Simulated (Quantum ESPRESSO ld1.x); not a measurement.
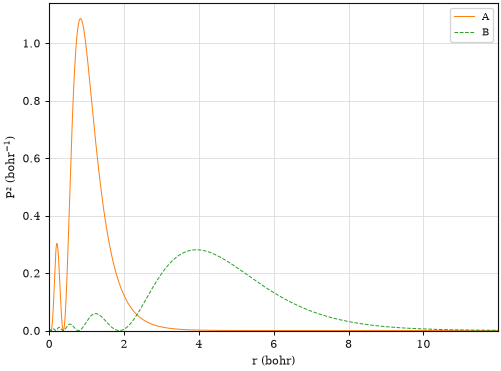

The radial probability densities P² (large components) of 5f5/2 and 7s. A is 5f5/2; B is 7s. 5f5/2: outer maximum at 0.838 bohr, ⟨r⟩ = 1.09 bohr, 1 node, eigenvalue −12.3 eV; 7s: outer maximum at 3.92 bohr, ⟨r⟩ = 4.61 bohr, 6 nodes, eigenvalue −3.42 eV. The innermost lobes are too small to be seen at this scale.

## Atomic calculation, with input and output: Cf

System: the neutral californium atom in the configuration [Rn] 5f10 7s2 (open shells shared over both j by 2j + 1). The speed of light is set to 13703.6 atomic units.
Method: Dirac Kohn-Sham, LDA (Slater exchange, VWN5 correlation), spin-unpolarised, spherical densities, point nucleus (Quantum ESPRESSO ld1.x 7.5).

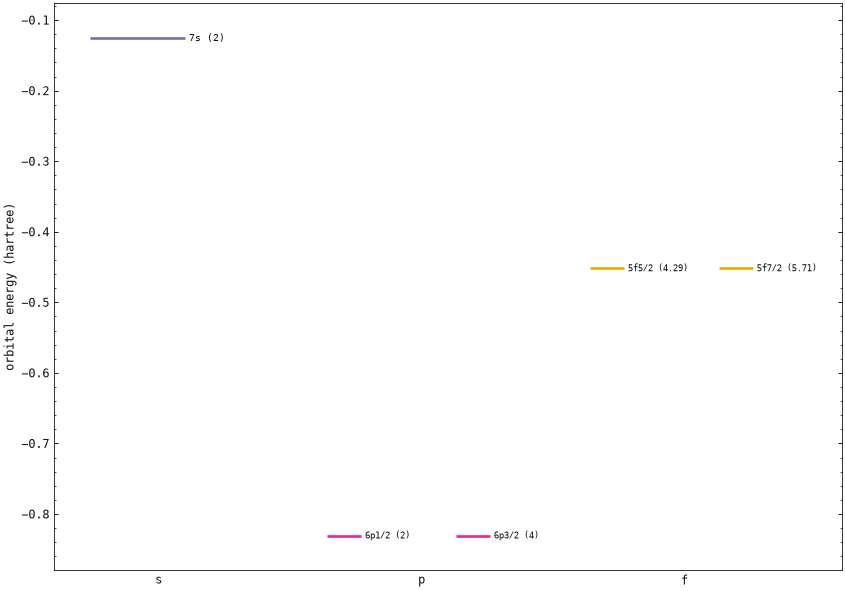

The outer levels are drawn (occupations in brackets, the lower j at the left of each column). The highest occupied level is 7s at −0.126 hartree. From the top down the occupied levels run 7s (−0.126 hartree), 5f7/2 (−0.452 hartree), 5f5/2 (−0.452 hartree), 6p3/2 (−0.831 hartree), 6p1/2 (−0.831 hartree). Spin-orbit splittings: 5f 7.17×10⁻⁶ hartree, 6p 2.86×10⁻⁵ hartree. The open 5f shell lies under a filled one.

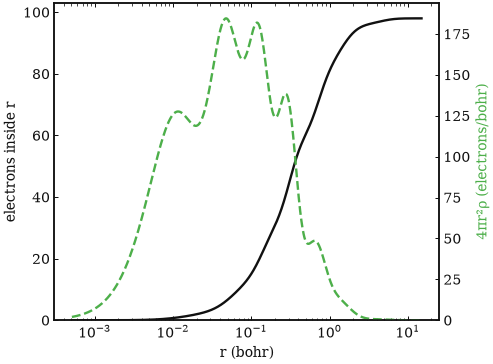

The number of electrons inside radius r (solid) and the radial density 4πr²ρ (dashed). The count levels off at 98 electrons. Half of them lie within 0.340 bohr, 90 % within 1.41 bohr and 99 % within 4.47 bohr. The radial density has minima at 0.0195, 0.0779, 0.203 and 0.535 bohr, where the count stands at 1.9, 11.4, 31.1 and 62.2; these part the shells that the density resolves.

These pictures come from the run below.

### Input file
```
 &input
    zed=98.0,
    iswitch=1,
    rel=2,
    dft='SLA-VWN',
    config='[Rn] 5f10 7s2',
    cau_fact=13703.6,
    rel_dist='average',
    verbosity='high',
    lsmall=.true.,
    prefix='ld1',
    max_out_wfc=37,
    file_charge='ld1.rho',
 /
```

### Log
```
     Program LD1 v.7.5 starts

 classical turning point too close to mesh           7           0          -1
 classical turning point too close to mesh           5           3           3
 classical turning point too close to mesh           5           3          -4
     --------------------------- All-electron run ----------------------------

     dirac relativistic calculation

     atomic number is 98.00
     dft =SLA-VWN   lsd =0 sic =0 latt =0  beta=0.20 tr2=1.0E-14
     Exchange-correlation= SLA-VWN
                           (   1   2   0   0   0   0   0)
     mesh =2149 r(mesh) =  99.38811 a.u. xmin = -8.00 dx = 0.00800
     1 Ry =  13.60569312 eV, c = ************

     n l j   nl                  e(Ry)          e(Ha)          e(eV)
     Spin orbit split results
     1 0 0.5 1S 1( 2.00)   -8414.302259659   -4207.151129829-114482.4143890
     2 0 0.5 2S 1( 2.00)   -1478.188403083    -739.094201542 -20111.7777903
     2 1 0.5 2P 1( 2.00)   -1433.607970147    -716.803985073 -19505.2301005
     2 1 1.5 2P 1( 4.00)   -1433.581679273    -716.790839637 -19504.8723949
     3 0 0.5 3S 1( 2.00)    -379.983077221    -189.991538610  -5169.9331406
     3 1 0.5 3P 1( 2.00)    -357.789920861    -178.894960430  -4867.9798657
     3 1 1.5 3P 1( 4.00)    -357.783899254    -178.891949627  -4867.8979376
     4 0 0.5 4S 1( 2.00)     -98.655088684     -49.327544342  -1342.2708617
     4 1 0.5 4P 1( 2.00)     -88.171232851     -44.085616425  -1199.6307364
     4 1 1.5 4P 1( 4.00)     -88.169631658     -44.084815829  -1199.6089511
     3 2 1.5 3D 1( 4.00)    -316.181921273    -158.090960637  -4301.8741919
     3 2 2.5 3D 1( 6.00)    -316.180222695    -158.090111347  -4301.8510815
     5 0 0.5 5S 1( 2.00)     -21.339964577     -10.669982289   -290.3450093
     5 1 0.5 5P 1( 2.00)     -17.109407725      -8.554703862   -232.7853510
     5 1 1.5 5P 1( 4.00)     -17.109002497      -8.554501248   -232.7798376
     4 2 1.5 4D 1( 4.00)     -68.518100799     -34.259050399   -932.2362528
     4 2 2.5 4D 1( 6.00)     -68.517684760     -34.258842380   -932.2305923
     6 0 0.5 6S 1( 2.00)      -2.800498664      -1.400249332    -38.1027254
     5 2 1.5 5D 1( 4.00)      -9.615814951      -4.807907476   -130.8298274
     5 2 2.5 5D 1( 6.00)      -9.615726251      -4.807863126   -130.8286205
     4 3 2.5 4F 1( 6.00)     -41.073855723     -20.536927862   -558.8382763
     4 3 3.5 4F 1( 8.00)     -41.073728367     -20.536864184   -558.8365436
     6 1 0.5 6P 1( 2.00)      -1.661163511      -0.830581756    -22.6012810
     6 1 1.5 6P 1( 4.00)      -1.661106404      -0.830553202    -22.6005040
     5 3 2.5 5F 1( 4.29)      -0.903700584      -0.451850292    -12.2954728
     5 3 3.5 5F 1( 5.71)      -0.903686251      -0.451843126    -12.2952778
     7 0 0.5 7S 1( 2.00)      -0.251399054      -0.125699527     -3.4204584
     Averaged results
     1 0     1S 1( 2.00)   -8414.302259659   -4207.151129829-114482.4143890
     2 0     2S 1( 2.00)   -1478.188403083    -739.094201542 -20111.7777903
     2 1     2P 1( 6.00)   -1433.590442898    -716.795221449 -19504.9916301
     3 0     3S 1( 2.00)    -379.983077221    -189.991538610  -5169.9331406
     3 1     3P 1( 6.00)    -357.785906456    -178.892953228  -4867.9252470
     4 0     4S 1( 2.00)     -98.655088684     -49.327544342  -1342.2708617
     4 1     4P 1( 6.00)     -88.170165389     -44.085082695  -1199.6162129
     3 2     3D 1(10.00)    -316.180902126    -158.090451063  -4301.8603257
     5 0     5S 1( 2.00)     -21.339964577     -10.669982289   -290.3450093
     5 1     5P 1( 6.00)     -17.109137573      -8.554568786   -232.7816754
     4 2     4D 1(10.00)     -68.517851176     -34.258925588   -932.2328565
     6 0     6S 1( 2.00)      -2.800498664      -1.400249332    -38.1027254
     5 2     5D 1(10.00)      -9.615761731      -4.807880866   -130.8291033
     4 3     4F 1(14.00)     -41.073782948     -20.536891474   -558.8372862
     6 1     6P 1( 6.00)      -1.661125440      -0.830562720    -22.6007630
     5 3     5F 1(10.00)      -0.903692394      -0.451846197    -12.2953614
     7 0     7S 1( 2.00)      -0.251399054      -0.125699527     -3.4204584

     final scf error:  4.4E-15 reached in  32 iterations

     Etot =  -59623.031105 Ry,  -29811.515552 Ha, -811212.664271 eV

     Ekin =   59608.418650 Ry,   29804.209325 Ha,  811013.851697 eV
     Encl = -141511.228760 Ry,  -70755.614380 Ha,-1925358.351965 eV
     Eh   =   23224.628574 Ry,   11612.314287 Ha,  315987.169278 eV
     Exc  =    -944.849569 Ry,    -472.424784 Ha,  -12855.333281 eV

     normalization and overlap integrals

     s(1S/1S) =  1.000000  <r> =   0.0154  <r2> =    0.0003  r(max) =   0.0103
     LC norm =  0.99998737 + SC norm =  0.00001263 =  1.00000000
     s(1S/2S) =  0.000000
     s(1S/3S) = -0.000000
     s(1S/4S) =  0.000000
     s(1S/5S) =  0.000000
     s(1S/6S) =  0.000000
     s(1S/7S) =  0.000000
     s(2S/2S) =  1.000000  <r> =   0.0644  <r2> =    0.0049  r(max) =   0.0552
     LC norm =  0.99999714 + SC norm =  0.00000286 =  1.00000000
     s(2S/3S) =  0.000000
     s(2S/4S) =  0.000000
     s(2S/5S) =  0.000000
     s(2S/6S) =  0.000000
     s(2S/7S) =  0.000000
     s(2P/2P) =  1.000000  <r> =   0.0543  <r2> =    0.0036  r(max) =   0.0427
     LC norm =  0.99999713 + SC norm =  0.00000287 =  1.00000000
     s(2P/3P) =  0.000000
     s(2P/4P) =  0.000000
     s(2P/5P) =  0.000000
     s(2P/6P) =  0.000000
     s(2P/2P) =  1.000000  <r> =   0.0543  <r2> =    0.0036  r(max) =   0.0427
     LC norm =  0.99999713 + SC norm =  0.00000287 =  1.00000000
     s(2P/3P) =  0.000000
     s(2P/4P) =  0.000000
     s(2P/5P) =  0.000000
     s(2P/6P) =  0.000000
     s(3S/3S) =  1.000000  <r> =   0.1596  <r2> =    0.0290  r(max) =   0.1488
     LC norm =  0.99999900 + SC norm =  0.00000100 =  1.00000000
     s(3S/4S) =  0.000000
     s(3S/5S) =  0.000000
     s(3S/6S) =  0.000000
     s(3S/7S) =  0.000000
     s(3P/3P) =  1.000000  <r> =   0.1511  <r2> =    0.0264  r(max) =   0.1396
     LC norm =  0.99999900 + SC norm =  0.00000100 =  1.00000000
     s(3P/4P) =  0.000000
     s(3P/5P) =  0.000000
     s(3P/6P) =  0.000000
     s(3P/3P) =  1.000000  <r> =   0.1511  <r2> =    0.0264  r(max) =   0.1396
     LC norm =  0.99999900 + SC norm =  0.00000100 =  1.00000000
     s(3P/4P) =  0.000000
     s(3P/5P) =  0.000000
     s(3P/6P) =  0.000000
     s(4S/4S) =  1.000000  <r> =   0.3369  <r2> =    0.1275  r(max) =   0.3234
     LC norm =  0.99999963 + SC norm =  0.00000037 =  1.00000000
     s(4S/5S) =  0.000000
     s(4S/6S) =  0.000000
     s(4S/7S) =  0.000000
     s(4P/4P) =  1.000000  <r> =   0.3351  <r2> =    0.1271  r(max) =   0.3182
     LC norm =  0.99999964 + SC norm =  0.00000036 =  1.00000000
     s(4P/5P) =  0.000000
     s(4P/6P) =  0.000000
     s(4P/4P) =  1.000000  <r> =   0.3352  <r2> =    0.1271  r(max) =   0.3182
     LC norm =  0.99999964 + SC norm =  0.00000036 =  1.00000000
     s(4P/5P) =  0.000000
     s(4P/6P) =  0.000000
     s(3D/3D) =  1.000000  <r> =   0.1305  <r2> =    0.0198  r(max) =   0.1081
     LC norm =  0.99999901 + SC norm =  0.00000099 =  1.00000000
     s(3D/4D) =  0.000000
     s(3D/5D) =  0.000000
     s(3D/3D) =  1.000000  <r> =   0.1305  <r2> =    0.0198  r(max) =   0.1081
     LC norm =  0.99999901 + SC norm =  0.00000099 =  1.00000000
     s(3D/4D) =  0.000000
     s(3D/5D) = -0.000000
     s(5S/5S) =  1.000000  <r> =   0.6829  <r2> =    0.5208  r(max) =   0.6486
     LC norm =  0.99999988 + SC norm =  0.00000012 =  1.00000000
     s(5S/6S) =  0.000000
     s(5S/7S) =  0.000000
     s(5P/5P) =  1.000000  <r> =   0.7081  <r2> =    0.5623  r(max) =   0.6697
     LC norm =  0.99999989 + SC norm =  0.00000011 =  1.00000000
     s(5P/6P) =  0.000000
     s(5P/5P) =  1.000000  <r> =   0.7081  <r2> =    0.5623  r(max) =   0.6697
     LC norm =  0.99999989 + SC norm =  0.00000011 =  1.00000000
     s(5P/6P) =  0.000000
     s(4D/4D) =  1.000000  <r> =   0.3289  <r2> =    0.1240  r(max) =   0.3058
     LC norm =  0.99999966 + SC norm =  0.00000034 =  1.00000000
     s(4D/5D) =  0.000000
     s(4D/4D) =  1.000000  <r> =   0.3289  <r2> =    0.1240  r(max) =   0.3058
     LC norm =  0.99999966 + SC norm =  0.00000034 =  1.00000000
     s(4D/5D) = -0.000000
     s(6S/6S) =  1.000000  <r> =   1.5617  <r2> =    2.7297  r(max) =   1.4092
     LC norm =  0.99999997 + SC norm =  0.00000003 =  1.00000000
     s(6S/7S) =  0.000000
     s(5D/5D) =  1.000000  <r> =   0.7759  <r2> =    0.6833  r(max) =   0.7082
     LC norm =  0.99999991 + SC norm =  0.00000009 =  1.00000000
     s(5D/5D) =  1.000000  <r> =   0.7760  <r2> =    0.6833  r(max) =   0.7082
     LC norm =  0.99999991 + SC norm =  0.00000009 =  1.00000000
     s(4F/4F) =  1.000000  <r> =   0.3111  <r2> =    0.1122  r(max) =   0.2544
     LC norm =  0.99999969 + SC norm =  0.00000031 =  1.00000000
     s(4F/5F) =  0.000000
     s(4F/4F) =  1.000000  <r> =   0.3111  <r2> =    0.1122  r(max) =   0.2544
     LC norm =  0.99999969 + SC norm =  0.00000031 =  1.00000000
     s(4F/5F) = -0.000000
     s(6P/6P) =  1.000000  <r> =   1.7751  <r2> =    3.5605  r(max) =   1.5388
     LC norm =  0.99999998 + SC norm =  0.00000002 =  1.00000000
     s(6P/6P) =  1.000000  <r> =   1.7751  <r2> =    3.5606  r(max) =   1.5388
     LC norm =  0.99999998 + SC norm =  0.00000002 =  1.00000000
     s(5F/5F) =  1.000000  <r> =   1.0872  <r2> =    1.4403  r(max) =   0.8378
     LC norm =  0.99999995 + SC norm =  0.00000005 =  1.00000000
     s(5F/5F) =  1.000000  <r> =   1.0872  <r2> =    1.4403  r(max) =   0.8378
     LC norm =  0.99999995 + SC norm =  0.00000005 =  1.00000000
     s(7S/7S) =  1.000000  <r> =   4.6125  <r2> =   24.0641  r(max) =   3.9237
     LC norm =  1.00000000 + SC norm =  0.00000000 =  1.00000000

     LC charge = 97.99992065 + SC charge =  0.00007935 = 98.00000000

     ------------------------ End of All-electron run ------------------------
```

### Orbitals

| orbital | occupation | energy (eV) | ⟨r⟩ (bohr) | outer maximum (bohr) |
| --- | --- | --- | --- | --- |
| 1s | 2 | −114482.4 | 0.01543 | 0.0103 |
| 2s | 2 | −20111.8 | 0.06442 | 0.0552 |
| 2p1/2 | 2 | −19505.2 | 0.05427 | 0.0427 |
| 2p3/2 | 4 | −19504.9 | 0.05427 | 0.0427 |
| 3s | 2 | −5169.9 | 0.1596 | 0.149 |
| 3p1/2 | 2 | −4868.0 | 0.1511 | 0.140 |
| 3p3/2 | 4 | −4867.9 | 0.1511 | 0.140 |
| 3d3/2 | 4 | −4301.9 | 0.1305 | 0.108 |
| 3d5/2 | 6 | −4301.9 | 0.1305 | 0.108 |
| 4s | 2 | −1342.3 | 0.3369 | 0.323 |
| 4p1/2 | 2 | −1199.6 | 0.3351 | 0.318 |
| 4p3/2 | 4 | −1199.6 | 0.3352 | 0.318 |
| 4d3/2 | 4 | −932.236 | 0.3289 | 0.306 |
| 4d5/2 | 6 | −932.231 | 0.3289 | 0.306 |
| 4f5/2 | 6 | −558.838 | 0.3111 | 0.254 |
| 4f7/2 | 8 | −558.837 | 0.3111 | 0.254 |
| 5s | 2 | −290.345 | 0.6829 | 0.649 |
| 5p1/2 | 2 | −232.785 | 0.7081 | 0.670 |
| 5p3/2 | 4 | −232.780 | 0.7081 | 0.670 |
| 5d3/2 | 4 | −130.830 | 0.7759 | 0.708 |
| 5d5/2 | 6 | −130.829 | 0.7760 | 0.708 |
| 6s | 2 | −38.103 | 1.562 | 1.41 |
| 6p1/2 | 2 | −22.601 | 1.775 | 1.54 |
| 6p3/2 | 4 | −22.601 | 1.775 | 1.54 |
| 5f5/2 | 4.286 | −12.295 | 1.087 | 0.838 |
| 5f7/2 | 5.714 | −12.295 | 1.087 | 0.838 |
| 7s | 2 | −3.420 | 4.613 | 3.92 |

### Key numbers

```
                       quantity                      value
                        outcome                  converged
                   total energy        −29811.5156 hartree
                 kinetic energy         29804.2093 hartree
        electron–nucleus energy        −70755.6144 hartree
                 Hartree energy         11612.3143 hartree
    exchange–correlation energy        −472.424784 hartree
radius at density 0.001 e/bohr³                  5.41 bohr
                 SCF iterations                         32
                       hardware  1 CPU thread, shared host
                      wall time                     0.82 s
```

### Remarks

The speed of light is 100 times its true value, so the relativistic shifts and splittings are not those of the real element.
